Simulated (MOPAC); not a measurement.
# PM6-DH+ run of MgO (SMILES [O]=[Mg])

What is the vertical ionisation energy of MgO at PM6-DH+? 

Program for the calculation: MOPAC 23.2.5.

1 further run of the same task is left out (set aside as unsound or not needed).

## Step 1: Starting point

MgO: 2 atoms, total charge 0, spin state singlet. As SMILES, `[O]=[Mg]`. Geometry: optimised at PM6-DH+.

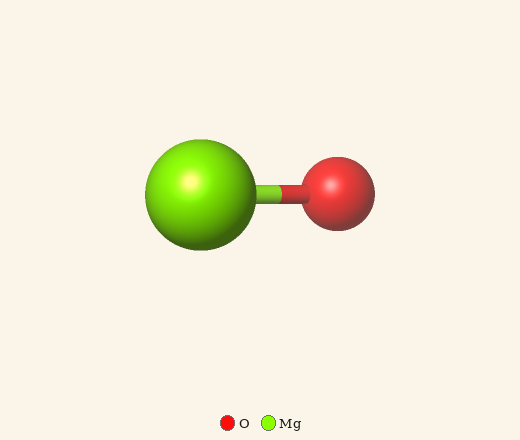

The structure, seen from a chosen angle (oxygen red, magnesium green).

## Step 2: Vibrational wavenumbers at PM6-DH+

mgo.mop reads:

```
FORCE THERMO PM6-DH+ AUX(PRECISION=6) THREADS=1
magnesium oxide, PM6-DH+

O -0.016164 1 0.013319 1 0.022212 1
Mg -0.007227 1 0.008243 1 1.654462 1
```

Run with:

```sh
$ mopac mgo.mop
```

mgo.out:

```text
MOPAC v23.2.5
PM6-DH+ CALCULATION RESULTS
[...]
           Empirical Formula: O Mg  =     2 atoms
      MOLECULAR POINT GROUP   :   C*v
[...]
          *                 WARNING                   *
          *                                           *
[...]
          *              END OF WARNING               *
          *                                           *
[...]
 DIPOLE           X         Y         Z       TOTAL
 POINT-CHG.     6.077     0.000     0.000     6.077
 HYBRID         1.328     0.000     0.000     1.328
 SUM            7.405     0.000     0.000     7.405
          GRADIENT NORM =   0.00038
[...]
          ZERO POINT ENERGY       1.257 KCAL/MOL
[...]
 FREQUENCY           879.00         O 1 -- Mg2        +100.0% (100.0%)    100.0%
[...]
   TEMP. (K)   PARTITION FUNCTION   H.O.F.    ENTHALPY  HEAT CAPACITY ENTROPY
                                   KCAL/MOL   CAL/MOLE    CAL/K/MOL  CAL/K/MOL
 298.00  VIB.     0.1015D+01                    36.5929     0.5287     0.1515
         ROT.     0.3158D+03                   592.1869     1.9872    13.4240
         INT.     0.3204D+03                   628.7797     2.5159    13.5755
         TRA.     0.2474D+27                  1480.4672     4.9680    37.0071
         TOT.                       47.932    2109.2469     7.4839    50.5826
 200.00  VIB.     0.1002D+01                     4.5162     0.1430     0.0261
         ROT.     0.2120D+03                   397.4409     1.9872    12.6316
[...]
           FORCE CONSTANT IN CARTESIAN COORDINATES (Millidynes/A)
    ATOM   CHEMICAL       X               Y               Z
   NUMBER   SYMBOL  FORCE CONSTANT  FORCE CONSTANT  FORCE CONSTANT
      1       O        4.392127        0.001808        0.001808
      2      Mg        4.392127        0.001808        0.001808
[...]
 * JOB ENDED NORMALLY *
[...]
```

Run time: 0.04 s. Hardware: 1 thread of AMD EPYC 9R45 (Zen 5), shared host.

## Step 3: The doublet cation: a single-point energy at PM6-DH+

input.mop reads:

```
UHF DISP DOUBLET CHARGE=1 1SCF PM6-DH+ AUX(PRECISION=6) T=10M THREADS=1
MgO

O     -0.016164 +1     0.013319 +1     0.022212 +1
Mg    -0.007227 +1     0.008243 +1     1.654462 +1
```

Run with:

```sh
$ mopac input.mop
```

input.out:

```text
MOPAC v23.2.5
PM6-DH+ CALCULATION RESULTS
[...]
           Empirical Formula: O Mg  =     2 atoms
      MOLECULAR POINT GROUP   :   C*v
[...]
          *                 WARNING                   *
          *                                           *
[...]
          *              END OF WARNING               *
          *                                           *
[...]
     SCF FIELD WAS ACHIEVED
[...]
                              SUM =        233.21631 KCAL/MOL = FINAL HEAT OF FORMATION
          TOTAL ENERGY            =       -303.14759 EV
          ELECTRONIC ENERGY       =       -383.24524 EV
          CORE-CORE REPULSION     =         80.09764 EV
          COSMO AREA              =         63.65 SQUARE ANGSTROMS
          COSMO VOLUME            =         45.64 CUBIC ANGSTROMS
          IONIZATION POTENTIAL    =         15.639350 EV
          ALPHA SOMO LUMO (EV)    =        -17.726 -7.817
          BETA  SOMO LUMO (EV)    =        -15.639 -7.549
          NO. OF ALPHA ELECTRONS  =          4
          NO. OF BETA  ELECTRONS  =          3
          MOLECULAR WEIGHT        =         40.3044         POINT GROUP:  C*v
[...]
                             CARTESIAN COORDINATES
   1    O       -0.016164000     0.013319000     0.022212000
   2   Mg       -0.007227000     0.008243000     1.654462000
           Empirical Formula: O Mg  =     2 atoms
      MOLECULAR POINT GROUP   :   C*v
[...]
              NET ATOMIC CHARGES AND DIPOLE CONTRIBUTIONS
  ATOM NO.   TYPE          CHARGE      No. of ELECS.   s-Pop       p-Pop
    1          O          -0.255612        6.2556     1.87988     4.37573
    2         Mg           1.255612        0.7444     0.53721     0.20717
 DIPOLE           X         Y         Z       TOTAL
 POINT-CHG.     0.028    -0.016     5.116     5.116
 HYBRID         0.009    -0.005     1.624     1.624
 SUM            0.037    -0.021     6.740     6.740
[...]
                    (S**2)  =    0.801902
[...]
 * JOB ENDED NORMALLY *
[...]
```

Wall time 0.04 s (1 thread of AMD EPYC 9R45 (Zen 5), shared host).

## Step 4: Results

At PM6-DH+:

| quantity | value |
| --- | --- |
| run 2, PM6-DH+: heat of formation | 47.9 kcal/mol |
| run 2, PM6-DH+: harmonic wavenumber | 879 cm⁻¹ |
| run 2, PM6-DH+: zero-point energy | 5.3 kJ/mol |
| doublet cation: total energy | -11.14047 Eh |
| doublet cation: HOMO energy (over α and β) | -15.64 eV |
| doublet cation: LUMO energy (over α and β) | -7.82 eV |
| doublet cation: heat of formation | 233.2 kcal/mol |
| doublet cation: ⟨S²⟩ | 0.802 |
| vertical ionisation energy (to the doublet cation) | 8.035 eV |

What this shows: The vertical ionisation energy comes to 8.03 eV (185 kcal/mol). The one mode (run 2, PM6-DH+) is real, so the shape is a minimum at this level.
